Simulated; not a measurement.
# Neighbours in AlH₃, shell by shell

AlH₃ (space group Pm3̄m, No. 221); a = 3.412 Å. Cell and atoms were relaxed with PBEsol.

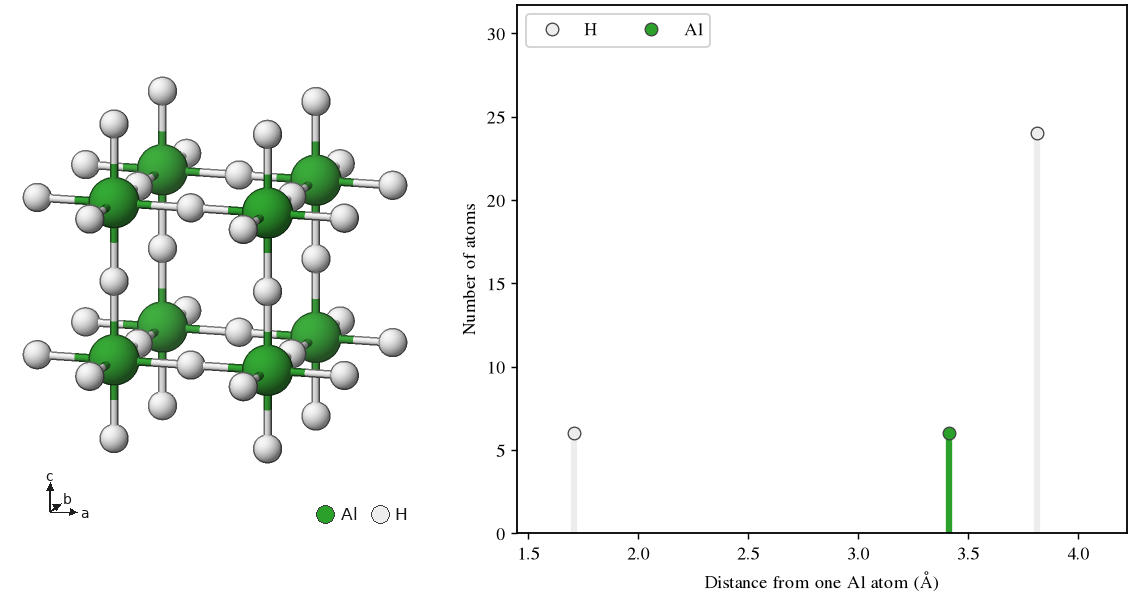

Counting outward from one Al, the atoms come in shells: 6 H at 1.71 Å, 6 Al at 3.41 Å and 24 H at 3.81 Å. A pair distribution function has its peaks at these distances, each broadened by the atoms' motion. The nearest other Al atoms lie 3.41 Å away, 2.00 times as far as the first shell.

| distance (Å) | element | atoms |
| --- | --- | --- |
| 1.706 | H | 6 |
| 3.412 | Al | 6 |
| 3.815 | H | 24 |

The structure was constructed for the calculation and doesn't come from an experiment.
